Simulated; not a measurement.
# A thicker film of RbMgF3 (001), MgF2 faces from two thinner ones

In a field along its normal an insulating film takes a dipole p. Written as a length, p/(ε₀AE), it should grow by 1 − 1/ε for each ångström added.

Set-up. Plane waves with PAW datasets (the program's set soft_2), PBEsol; perovskite films relaxed at a bulk in-plane lattice constant near the measured one, then held in weak fields of both signs with a dipole correction (A is the cell's area, E the outer field).

| run | distance between the outer atoms (Å) | p/(ε₀AE) (Å) |
| --- | --- | --- |
| 2 units | 8.239 | 5.931 |
| 3 units | 12.302 | 8.190 |
| 5 units | 20.428 | ? |

**Question.** What value belongs in the row marked “?”, and how far can the other rows tell?

Two rows fix a line: slope = (8.190 − 5.931) / (12.302 − 8.239) = 0.5560, intercept 1.3501. That slope means ε = 1/(1 − 0.5560) = 2.25. At 20.428 it gives 0.5560 × 20.428 + 1.3501 = 12.708 Å, beyond the rows fitted. Rounding of the rows alone allows about ±0.004 Å there; two rows can't show whether the line holds.

The run itself gives 12.712 Å: a miss of +0.004 Å, or 0.0 % of the value. The length is met to within 1 %, though ε is more sensitive than the length: the two thickest films give ε = 2.25.

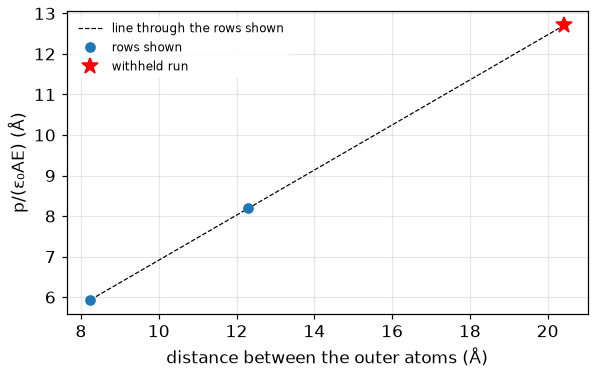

The fit and the withheld run.

Caveats: This is the electronic response alone. A unit is one step of the cut along the normal (a plane, a pair of planes or a cell), and the layers relax along it, away from their bulk spacing where the functional's lattice constant differs from the one held.

Measured cost of this study's runs, whether or not they are used above (PBEsol, k-mesh 6×6×1, cutoff 420 eV), all on 4 threads of Arm Neoverse V1, shared host:

| run | formula | atoms | runs | wall time |
| --- | --- | --- | --- | --- |
| relaxation of atoms | Rb2Mg3F8 | 13 | 3 | 29 to 51 s each |
| SCF | Rb2Mg3F8 | 13 | 2 | 11 s each |
| relaxation of atoms | Rb3Mg4F11 | 18 | 1 | 95 s |
| SCF | Rb3Mg4F11 | 18 | 2 | 20 s each |
| relaxation of atoms and DOS | Rb5Mg6F17 | 28 | 1 | 4 min |
| SCF | Rb5Mg6F17 | 28 | 2 | 49 s each |
| relaxation of atoms | Rb5Mg6F17 | 28 | 2 | 2.4 to 2.5 min each |
